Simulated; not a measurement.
**C$_{2}$Cl$_{4}$: single-point calculation**

System: C$_{2}$Cl$_{4}$ (tetrachloroethylene), SMILES ClC(Cl)=C(Cl)Cl.
Method: PBE0/def2-SVP, RKS.

The geometry comes from this level: PBE0-D4/def2-TZVP.

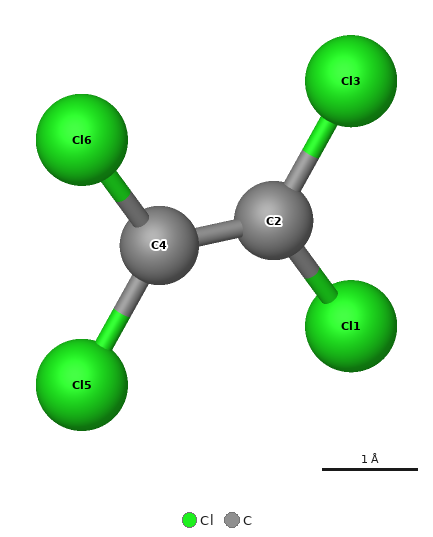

*The structure as given in the input (ball-and-stick view, seen at a tilt; atoms are numbered from 1 in the order of the input).*

Bond lengths as drawn: C–C 1.34 Å and C–Cl 1.70 Å.

**Input**
```yaml
crystal:
  periodic: [false, false, false]
  atoms:
    - symbol: Cl
      position_ang: [-0.708730, -2.015220, 0.027250]
    - symbol: C
      position_ang: [-0.587310, -0.316610, 0.054960]
    - symbol: Cl
      position_ang: [-2.058230, 0.523580, 0.231720]
    - symbol: C
      position_ang: [0.587310, 0.316610, -0.054970]
    - symbol: Cl
      position_ang: [2.058230, -0.523580, -0.231720]
    - symbol: Cl
      position_ang: [0.708730, 2.015210, -0.027250]
basis:
  gaussian:
    orbitals: def2-SVP
output:
  orbitals: {seedname: orbitals}
accuracy: high
magnetization:
  spin_polarized: false
  initial_magnetization: 0
hamiltonian:
  xc: pbe0
total_charge: 0
```

Hardware: 1 thread of Arm Neoverse V1, 24 GiB of memory available, shared host.

Launch command:
```bash
dft run job.yaml --threads 1 --pin off --max-ram 3480MiB --events-out events.jsonl --progress --plain --runs-dir runs
```

**Log**
```
Functional definition: PBE0
  name "PBE0"
  parameter a = 0.25
  parameter kappa = 0.804
  parameter beta = 0.06672455060314922
  exchange = (1 - a)*pbe_x(kappa = kappa, mu = beta*pi^2/3) + a*exact_x
  correlation = pbe_c(beta = beta)
2106 factors; integrals over basis functions are off by at most 4.1e-9 eV
mean field evaluation 1: about -52126.0963 eV, gradient 2.0e1 eV
mean field evaluation 2: about -52125.3845 eV, gradient 2.6e1 eV
mean field evaluation 4: about -52127.0051 eV, gradient 3.6e-1 eV
mean field evaluation 8: about -52127.2730 eV, gradient 6.6e-2 eV
mean field evaluation 16: about -52127.2731 eV, gradient 2.1e-6 eV
mean field -52127.27306956 eV, -1915.6419521716 hartree, gradient 3.7e-8 eV, S^2 0.000000; 0 other end points of the search recorded, 0 dependent functions left out
reference -52127.27307099 eV, -1915.6419522241 hartree; 40, 40 occupied and 60, 60 virtual orbitals, 2106 factors
Total energy: -52127.27307099 eV, -1915.6419522241 hartree
```

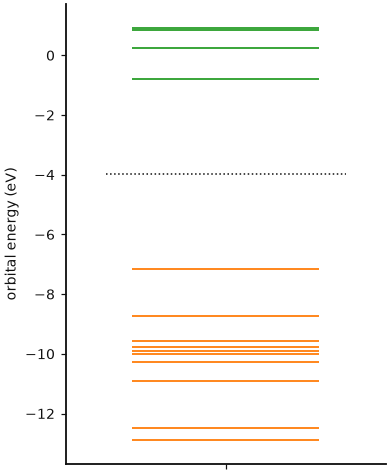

*Orbital energies near the frontier; the dotted line parts filled from empty levels, and levels within 0.02 eV of each other stand side by side.*

Highest filled −7.14 eV, lowest empty −0.78 eV, 6.36 eV apart.

**Results in brief**

| quantity | value |
| --- | --- |
| outcome | converged |
| total energy | −1915.641952 hartree |
| basis functions | 100 |
| SCF solution under orbital rotations | stable |
| HOMO | −7.14 eV |
| LUMO | −0.78 eV |
| wall time | 12 s |
| peak memory | 0.4 GiB |
